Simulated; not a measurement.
# Simulated STM of V monolayer on Mo(100), started ferromagnetic, part 2 of 3

What would an STM show on V monolayer on Mo(100), started ferromagnetic at several biases?

Plane-wave DFT, PBE, built-in PAW (the session's first sound run).

So far: Set-up; Relaxing the slab.

**2. Relaxing the slab (continued)**

Site moment by atom:

| atom | site moment (μB) |
| --- | --- |
| Mo1 | -0.01 |
| Mo2 | -0.01 |
| Mo3 | 0.01 |
| Mo4 | 0.01 |
| Mo5 | 0.03 |
| Mo6 | 0.03 |
| Mo7 | 0.05 |
| Mo8 | 0.05 |
| Mo9 | -0.21 |
| Mo10 | -0.21 |
| V11 | 1.23 |
| V12 | 1.23 |

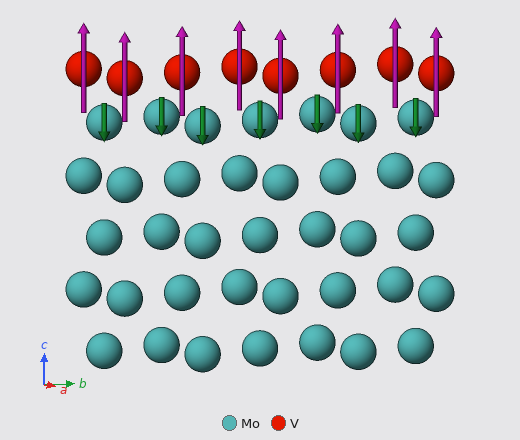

Site moment as arrows, the longest 1.23 μB. Up and down stand for the sign. Arrows give size and sign along the axis of quantisation, drawn up and down the page. Each arrow also spans its atom, so small moments look longer than they are. The two directions have two colours. 1×2×1 cells are drawn. Some periodic images of atoms are drawn too.

The relaxation took 5 steps and lowered the energy by 0.29 eV; the largest force on the free atoms ends at 0.011 eV/Å.

The work function of the upper face is 3.57 eV.

**3. Images and spectra**

This step: plane-wave DFT, PBE, built-in PAW; Tersoff-Hamann images.

In the Tersoff-Hamann model the current follows the density of the states between the Fermi level and the bias, at the tip's place. That density is a faint tail, so the mesh is dense, empty bands are added and converged tightly, and narrow windows give the spectrum.

input.yaml

```yaml
crystal:
  lattice:
    - [4.4547727215, 0.0, 0.0]
    - [0.0, 4.4547727215, 0.0]
    - [0.0, 0.0, 24.8688636364]
  atoms:
    - { symbol: Mo, position: [0.0, 0.5, 0.3417928589] }
    - { symbol: Mo, position: [0.5, 0.0, 0.3417928589] }
    - { symbol: Mo, position: [0.0, 0.0, 0.4051250651] }
    - { symbol: Mo, position: [0.5, 0.5, 0.4051250651] }
    - { symbol: Mo, position: [0.0, 0.5, 0.4680716504] }
    - { symbol: Mo, position: [0.5, 0.0, 0.4680716504] }
    - { symbol: Mo, position: [0.0, 0.0, 0.5317417547] }
    - { symbol: Mo, position: [0.5, 0.5, 0.5317417547] }
    - { symbol: Mo, position: [0.0, 0.5, 0.5962721691] }
    - { symbol: Mo, position: [0.5, 0.0, 0.5962721691] }
    - { symbol: V, position: [0.0, 0.0, 0.6506516509], spin: 3.0 }
    - { symbol: V, position: [0.5, 0.5, 0.6506516509], spin: 3.0 }
magnetization:
  spin_polarized: true
kpoints:
  mp_grid: { grid: [14, 14, 1] }
hamiltonian:
  xc: pbe
scf:
  occupations: { method: fermi_dirac, width: 0.05 }
  convergence: { dr2_threshold: 1.0e-09 }
  n_extra_bands: 25
efield:
  axis: 3
  dipole_correction: true
  ramp_position: 0.97
  ramp_width: 0.06
output:
  band_densities:
    - { e_range: [-0.3, 0] }
    - { e_range: [-1.0, 0] }
    - { e_range: [-2.0, 0] }
    - { e_range: [0, 0.3] }
    - { e_range: [0, 1.0] }
    - { e_range: [0, 2.0] }
    - { e_range: [-2.0, -1.8] }
    - { e_range: [-1.8, -1.6] }
    - { e_range: [-1.6, -1.4] }
    - { e_range: [-1.4, -1.2] }
    - { e_range: [-1.2, -1.0] }
    - { e_range: [-1.0, -0.8] }
    - { e_range: [-0.8, -0.6] }
    - { e_range: [-0.6, -0.4] }
    - { e_range: [-0.4, -0.2] }
    - { e_range: [-0.2, 0.0] }
    - { e_range: [0.0, 0.2] }
    - { e_range: [0.2, 0.4] }
    - { e_range: [0.4, 0.6] }
    - { e_range: [0.6, 0.8] }
    - { e_range: [0.8, 1.0] }
    - { e_range: [1.0, 1.2] }
    - { e_range: [1.2, 1.4] }
    - { e_range: [1.4, 1.6] }
    - { e_range: [1.6, 1.8] }
    - { e_range: [1.8, 2.0] }
  band_residual_tolerance: 0.0001
  dos: { projected: true, e_range: [-5, 4] }
  write_potential: true
  write_density: true
  volumetric_format: npy
```

Launch:

```sh
> dft run input.yaml --threads 4 --pin off --max-ram 6144MiB --backend cpu --events-out ev --progress --plain --runs-dir out
```

Numbers of over 12 decimals in the logs are rounded to 6 here.

What it wrote:

```text
[...]
Crystal: 12 atoms, lattice volume = 493.523 Å³
Basis set: ecut = 420 eV, 9723 PW (Γ)
Bands: 108, of which v1, the nominal top of the filled ones, is band 83 counted from 1 (82 counted from 0)
Symmetry: 16 space group operations
k-points: 36 of 196
[...]
Starting moments: Σ|m| = 6 μB on 2 of 12 sites
[...]
SCF iter   1: F=—  HF=-55388.871237 eV  |F-HF|=—  |Δ(HF+E_count)|=         —  Δρ=4.65e-2 (↑4.65e-2 ↓4.42e-2)  dr2=1.49e2  dr2_m=4.04e0  M=2.351 μB ∫|m|=3.151 μB  β_m=0.49  ethr=3.10e-3  p=0.000 e·Å  D=2.56e-8 V/Å  ΔV_dip=-0.00 eV  dr2_dipole=3.90e1  V_vac-E_F(+/−)=6.36/6.36 eV  ⟨swp⟩=9.5  Hψ=38007  notcnv=0  defer=29
[...]
SCF iter  19: F=-55377.599264 eV  HF=-55377.599264 eV  |F-HF|=7.28e-12  |Δ(HF+E_count)|=  7.57e-10  Δρ=9.53e-8 (↑9.15e-8 ↓9.53e-8)  dr2=1.72e-10  dr2_m=2.02e-11  M=2.954 μB ∫|m|=4.189 μB  ethr=1.00e-12  p=0.044 e·Å  D=1.61e-2 V/Å  ΔV_dip=-0.40 eV  dr2_dipole=3.65e-12  V_vac-E_F(+/−)=3.55/3.95 eV  ⟨swp⟩=13.3  Hψ=31386  notcnv=0
SCF 1 converged in 19 iterations: F = -55377.599264 eV  dr2 = 1.72e-10
[...]
NSCF: frozen V_eff on 34 k-points
efield: sawtooth ramp at fractional position 0.9700 (kept from the solve that this one continues, or follows in the run), width 0.0600; the density the first Hamiltonian is built on has a dipole p = 0.044 e·Å; the dipole correction subtracts the counter field D = 1.61e-2 V/Å, which shifts the + side's vacuum level by -0.40 eV against the − side's; the planar-averaged density in the ramp window peaks in size at 2.0e-6 e/Å³
SCF converged after 19 iterations
Magnetization: 2.9538 μB (84.4769 up, 81.5231 down)
Absolute magnetization: 4.1916 μB (∫|ρ↑−ρ↓|, with the PAW one-centre terms)
[...]
Per-site moments (μB) at R_I (Å): [(0.026825, 1.125292), (0.026825, 1.125292), (0.00443588, 1.123012), (0.00443588, 1.123012), (0.046557, 1.123012), (0.046557, 1.123012), (0.062245, 1.127297), (0.062245, 1.127297), (-0.212814, 1.074886), (-0.212814, 1.074886), (1.310489, 1.074886), (1.310489, 1.074886)]
Free energy (F): -55377.599264 eV
[...]
Internal energy: -55377.498964 eV  (E = F + TS)
E sigma→0 (E₀):  -55377.549114 eV
Entropy (-TS):   -0.100300 eV (-8.358 meV/atom)
Fermi energy:    5.284925 eV
Dipole field:    D = 0.016113 V/Å  (p = 0.043946 e·Å, saw-weighted, corrected)
Work function:   Φ+ = 3.5512 eV   Φ− = 3.9519 eV
[...]
--- Band table (eV; the first three rows and the last of 72) ---
  k-point 0 ↑: bands = [... 79 lower, 4.9038, 5.0736, 5.1040, 5.1040, 5.2640, 5.5688, 5.5688, 5.7312, ... 21 higher]
  k-point 1 ↑: bands = [... 79 lower, 5.0103, 5.0160, 5.0316, 5.0613, 5.2432, 5.4963, 5.5897, 5.7877, ... 21 higher]
  k-point 2 ↑: bands = [... 79 lower, 4.8118, 4.9464, 4.9533, 5.1711, 5.3074, 5.5734, 5.6714, 5.9366, ... 21 higher]
  k-point 35 ↓: bands = [... 79 lower, 4.9186, 5.2977, 5.2977, 5.5482, 5.5482, 5.8440, 5.8440, 6.2594, ... 21 higher]
--- Band densities, each state counted as filled ---
  window                                       electrons  max residual (eV)  cut levels
  e_range: [-0.3, 0]                 2.724490 + 2.020408             2.7e-6           0
  e_range: [-1, 0]                   7.775510 + 5.841837             2.7e-6           0
  e_range: [-2, 0]                 15.979592 + 13.974490             2.7e-6           0
  e_range: [0, 0.3]                  1.602041 + 1.775510             7.7e-6           0
  e_range: [0, 1]                    5.974490 + 6.280612             4.9e-5           0
  e_range: [0, 2]                  16.188776 + 16.897959             3.0e-5           0
  e_range: [-2, -1.8]                1.612245 + 1.622449             2.3e-6           0
  e_range: [-1.8, -1.6]              1.780612 + 1.714286             2.1e-6           0
  e_range: [-1.6, -1.4]              1.632653 + 1.714286             2.5e-6           0
  e_range: [-1.4, -1.2]              1.989796 + 1.428571             2.6e-6           0
  e_range: [-1.2, -1]                1.188776 + 1.653061             2.4e-6           0
  e_range: [-1, -0.8]                0.964286 + 0.852041             2.5e-6           0
  e_range: [-0.8, -0.6]              0.897959 + 1.255102             2.1e-6           0
  e_range: [-0.6, -0.4]              1.913265 + 1.132653             2.6e-6           0
  e_range: [-0.4, -0.2]              2.719388 + 1.280612             2.7e-6           0
  e_range: [-0.2, 0]                 1.280612 + 1.321429             2.6e-6           0
  e_range: [0, 0.2]                  0.755102 + 1.153061             7.7e-6           0
  e_range: [0.2, 0.4]                1.193878 + 1.244898             9.6e-6           0
  e_range: [0.4, 0.6]                1.000000 + 0.994898             3.4e-5           0
  e_range: [0.6, 0.8]                1.132653 + 1.229592             4.9e-5           0
  e_range: [0.8, 1]                  1.892857 + 1.658163             4.8e-5           0
  e_range: [1, 1.2]                  1.857143 + 1.867347             4.8e-5           0
  e_range: [1.2, 1.4]                2.040816 + 1.897959             4.3e-5           0
  e_range: [1.4, 1.6]                2.658163 + 2.056122             3.4e-5           0
  e_range: [1.6, 1.8]                1.923469 + 2.500000             3.0e-5           0
  e_range: [1.8, 2]                  1.734694 + 2.295918             2.6e-5           0
```

Wall time 7.3 min (4 threads of Arm Neoverse V1, shared host); peak memory 4.1 GiB.

In the SCF lines HF is the Harris–Foulkes energy and dr2 the Hartree energy of the density residual, in eV; the loop may stop once dr2 is under the threshold and the program's other checks hold. Hψ counts applications of the Hamiltonian.

This step gave:

```
energy at zero smearing        : -55377.5491 eV
total moment                   : 2.954 μB
work function, upper face      : 3.551 eV
work function, lower face      : 3.952 eV
dipole along the normal        : 0.04395 e·Å
decay constant at -0.3 V       : 0.9597 Å⁻¹
decay constant at -1 V         : 1.011 Å⁻¹
decay constant at -2 V         : 1.044 Å⁻¹
decay constant at +0.3 V       : 0.9190 Å⁻¹
decay constant at +1 V         : 0.8915 Å⁻¹
decay constant at +2 V         : 0.8605 Å⁻¹
step between the vacuum levels : -0.4007 eV
```

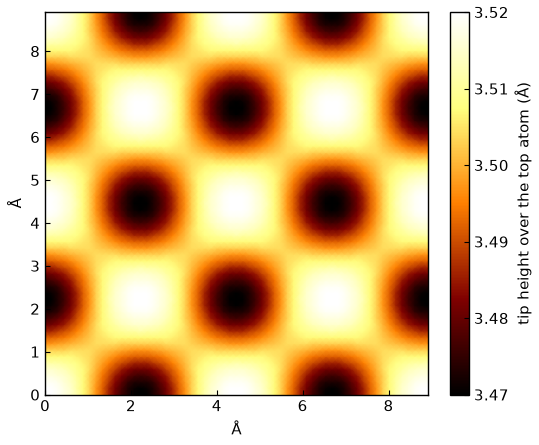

Tip height over the top atom over a1 and a2. Constant current at the density 2.286e-04 e/Å^3, sample bias +0.3 V, tip polarisation 0.4 along the up spin. The cell is repeated, with its origin at the lower left corner.

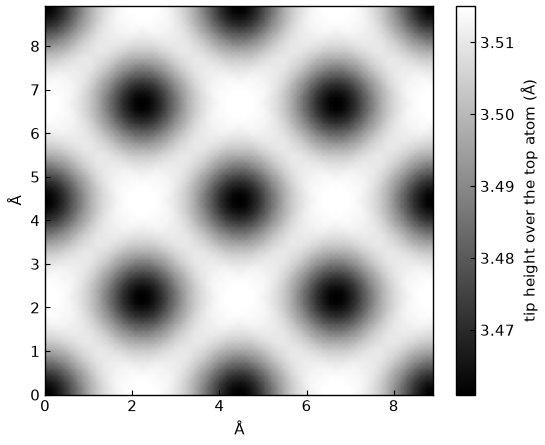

Tip height over the top atom over a1 and a2. Constant current at the density 9.534e-05 e/Å^3, sample bias -0.3 V. The cell is repeated, with its origin at the lower left corner.

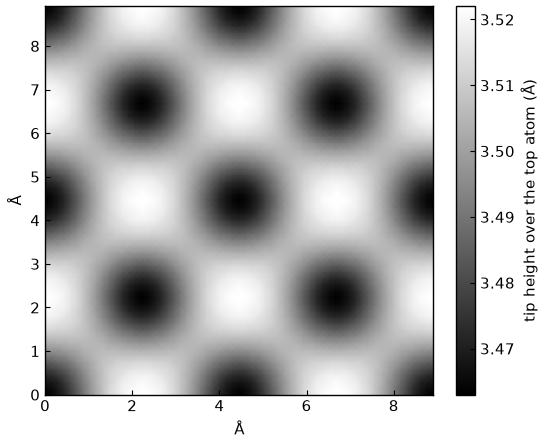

Tip height over the top atom over a1 and a2. Constant current at the density 2.369e-04 e/Å^3, sample bias -1 V. The cell is repeated, with its origin at the lower left corner.

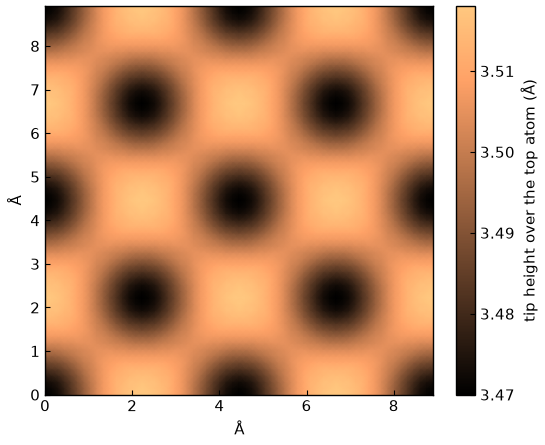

Tip height over the top atom over a1 and a2. Constant current at the density 3.674e-04 e/Å^3, sample bias -2 V, tip polarisation 0.4 along the up spin. The cell is repeated, with its origin at the lower left corner.

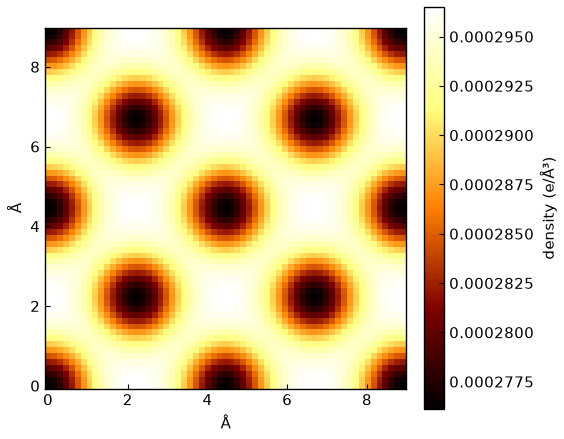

Density over a1 and a2. Constant height 3.5 Å over the top atom, sample bias -1 V, tip polarisation 0.4 along the up spin. The cell is repeated, with its origin at the lower left corner.

The local density of states 4 A over the top atom by energy, zero at the Fermi level; values in e/(Å³ eV):

| energy (eV) | mean over the cell | over the first top atom | over the second top atom | over V (atom 11) | over Mo (atom 9) |
| --- | --- | --- | --- | --- | --- |
| -1.90 | 3.7e-6 | 2.7e-6 | 2.7e-6 | 2.7e-6 | 4.7e-6 |
| -1.70 | 7.7e-6 | 6.7e-6 | 6.7e-6 | 6.7e-6 | 8.7e-6 |
| -1.50 | 1.4e-5 | 1.3e-5 | 1.3e-5 | 1.3e-5 | 1.5e-5 |
| -1.30 | 3.4e-5 | 3.2e-5 | 3.2e-5 | 3.2e-5 | 3.6e-5 |
| -1.10 | 4.4e-5 | 4.0e-5 | 4.0e-5 | 4.0e-5 | 4.7e-5 |
| -0.90 | 3.7e-5 | 3.3e-5 | 3.3e-5 | 3.3e-5 | 4.1e-5 |
| -0.70 | 4.0e-5 | 3.5e-5 | 3.5e-5 | 3.5e-5 | 4.6e-5 |
| -0.50 | 6.7e-5 | 6.3e-5 | 6.3e-5 | 6.3e-5 | 7.0e-5 |
| -0.30 | 2.2e-4 | 2.2e-4 | 2.2e-4 | 2.2e-4 | 2.2e-4 |
| -0.10 | 6.7e-5 | 6.1e-5 | 6.1e-5 | 6.1e-5 | 7.0e-5 |
| 0.10 | 1.5e-4 | 1.5e-4 | 1.5e-4 | 1.5e-4 | 1.5e-4 |
| 0.30 | 3.1e-4 | 3.2e-4 | 3.2e-4 | 3.2e-4 | 3.1e-4 |
| 0.50 | 4.6e-4 | 4.7e-4 | 4.7e-4 | 4.7e-4 | 4.4e-4 |
| 0.70 | 5.2e-4 | 5.7e-4 | 5.7e-4 | 5.7e-4 | 4.9e-4 |
| 0.90 | 3.2e-4 | 3.8e-4 | 3.8e-4 | 3.8e-4 | 2.6e-4 |
| 1.10 | 3.9e-4 | 4.3e-4 | 4.3e-4 | 4.3e-4 | 3.5e-4 |
| 1.30 | 3.4e-4 | 3.8e-4 | 3.8e-4 | 3.8e-4 | 2.9e-4 |
| 1.50 | 3.3e-4 | 3.7e-4 | 3.7e-4 | 3.7e-4 | 2.9e-4 |
| 1.70 | 5.4e-4 | 6.1e-4 | 6.1e-4 | 6.1e-4 | 4.8e-4 |
| 1.90 | 3.6e-4 | 4.3e-4 | 4.3e-4 | 4.3e-4 | 2.9e-4 |

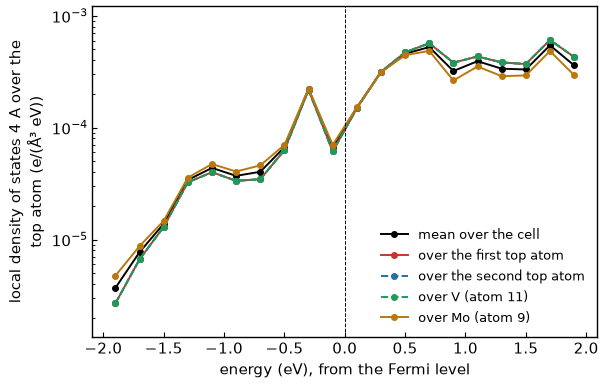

Local density of states 4 A over the top atom, plotted against energy.

The spin polarisation of the vacuum states at 4 A by energy, zero at the Fermi level:

| energy (eV) | mean over the cell | over the first top atom | over the second top atom | over V (atom 11) | over Mo (atom 9) |
| --- | --- | --- | --- | --- | --- |
| -1.90 | 0.339 | 0.334 | 0.334 | 0.334 | 0.332 |
| -1.70 | 0.482 | 0.518 | 0.518 | 0.518 | 0.447 |
| -1.50 | 0.318 | 0.352 | 0.352 | 0.352 | 0.288 |
| -1.30 | 0.776 | 0.772 | 0.772 | 0.772 | 0.780 |
| -1.10 | 0.112 | 0.0924 | 0.0924 | 0.0924 | 0.129 |
| -0.90 | 0.0794 | 0.0502 | 0.0502 | 0.0502 | 0.0931 |
| -0.70 | -0.117 | -0.127 | -0.127 | -0.127 | -0.125 |
| -0.50 | 0.547 | 0.613 | 0.613 | 0.613 | 0.483 |
| -0.30 | 0.893 | 0.912 | 0.912 | 0.912 | 0.873 |
| -0.10 | 0.527 | 0.602 | 0.602 | 0.602 | 0.452 |
| 0.10 | 0.707 | 0.781 | 0.781 | 0.781 | 0.636 |
| 0.30 | 0.587 | 0.656 | 0.656 | 0.656 | 0.518 |
| 0.50 | -0.604 | -0.589 | -0.589 | -0.589 | -0.623 |
| 0.70 | -0.107 | -0.0521 | -0.0521 | -0.0521 | -0.162 |
| 0.90 | 0.104 | 0.229 | 0.229 | 0.229 | -0.0513 |
| 1.10 | -0.166 | -0.0896 | -0.0896 | -0.0896 | -0.246 |
| 1.30 | -0.356 | -0.246 | -0.246 | -0.246 | -0.485 |
| 1.50 | -0.540 | -0.467 | -0.467 | -0.467 | -0.621 |
| 1.70 | -0.851 | -0.820 | -0.820 | -0.820 | -0.884 |
| 1.90 | -0.494 | -0.546 | -0.546 | -0.546 | -0.424 |

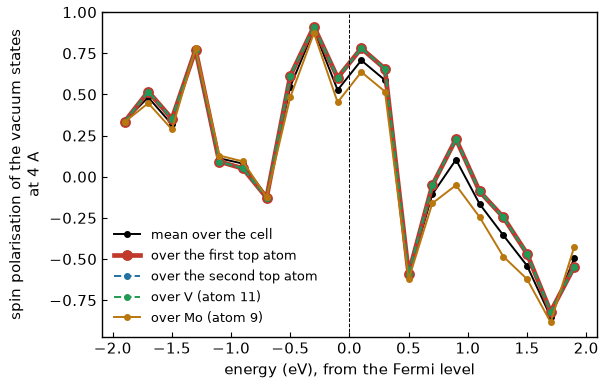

Spin polarisation of the vacuum states at 4 A, plotted against energy.

States from 0 to 2 eV. The planar mean of the window's density by height over the top atom:

| height over the top atom (Å) | planar mean of the window's density (e/Å³) |
| --- | --- |
| 1.50 | 0.0411 |
| 1.75 | 0.0290 |
| 2.00 | 0.0199 |
| 2.25 | 0.0135 |
| 2.50 | 0.00911 |
| 2.75 | 0.00608 |
| 3.00 | 0.00404 |
| 3.25 | 0.00267 |
| 3.50 | 0.00175 |
| 3.75 | 0.00115 |
| 4.00 | 7.5e-4 |
| 4.25 | 4.8e-4 |
| 4.50 | 3.1e-4 |
| 4.75 | 2.0e-4 |
| 5.00 | 1.3e-4 |
| 5.25 | 8.3e-5 |
| 5.50 | 5.3e-5 |
| 5.75 | 3.4e-5 |
| 6.00 | 2.2e-5 |
| 6.25 | 1.4e-5 |
| 6.50 | 9.1e-6 |
| 6.75 | 5.9e-6 |
| 7.00 | 3.8e-6 |

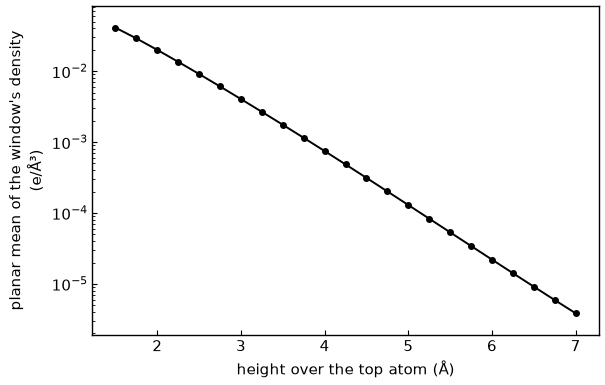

Planar mean of the window's density, plotted against height over the top atom.

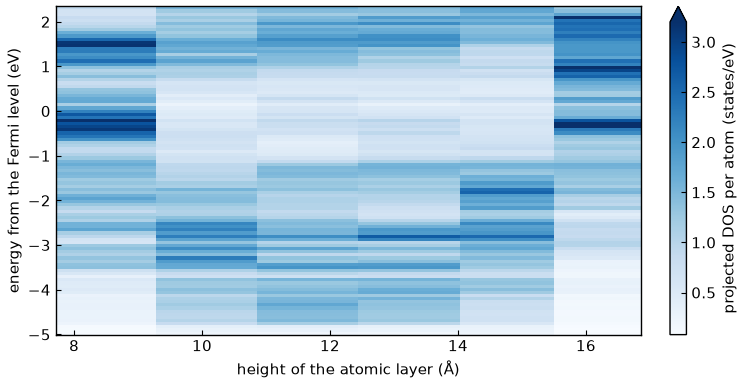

Projected DOS per atom over height of the atomic layer and energy from the Fermi level. Layers: Mo2 Mo2 Mo2 Mo2 Mo2 V2 from below.

Site moment by atom:

| atom | site moment (μB) |
| --- | --- |
| Mo1 | 0.03 |
| Mo2 | 0.03 |
| Mo3 | 0.00 |
| Mo4 | 0.00 |
| Mo5 | 0.05 |
| Mo6 | 0.05 |
| Mo7 | 0.06 |
| Mo8 | 0.06 |
| Mo9 | -0.21 |
| Mo10 | -0.21 |
| V11 | 1.31 |
| V12 | 1.31 |

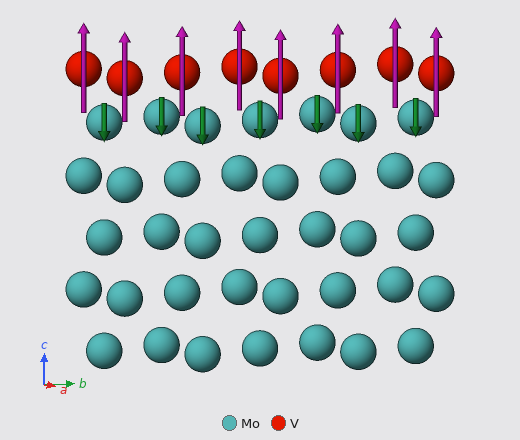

Site moment as arrows, the longest 1.31 μB. Up and down stand for the sign. Arrows give size and sign along the axis of quantisation, drawn up and down the page. Each arrow also spans its atom, so small moments look longer than they are. The two directions have two colours. 1×2×1 cells are drawn. Some periodic images of atoms are drawn too.

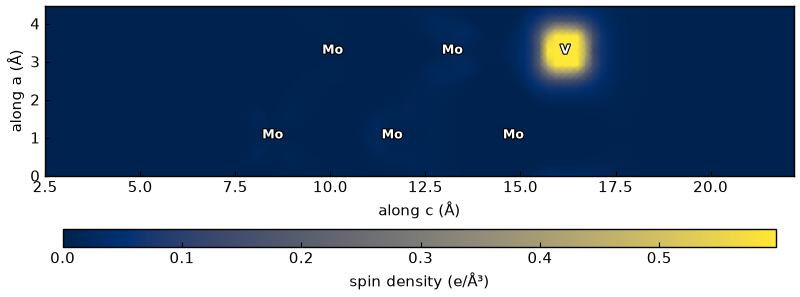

Spin density in the ca plane at fractional y = 0.000, with atoms of Mo and V within 0.2 Å of it. The map starts off the cell's origin, so that atoms lie inside it. The far vacuum is left out of the map.

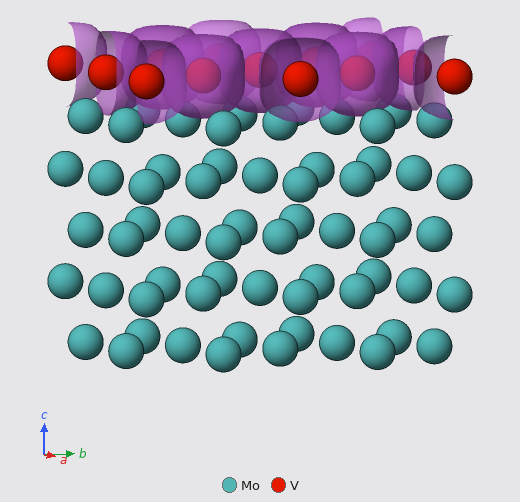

Surface of spin density = 0.035 e/Å³, which holds about 70 % of the integral of its size. 2×2×1 cells are drawn.

[end of part 2 of 3]

[Logs are printed without paths, hosts, clocks, repeated set-up lines and the standing remarks that a program may print on its own settings, such as how far it seeks lower states.]

[Hosts, paths, dates, database ids (printed as entryN), source tags and the programs' standing remarks are cut or masked in the printed files.]
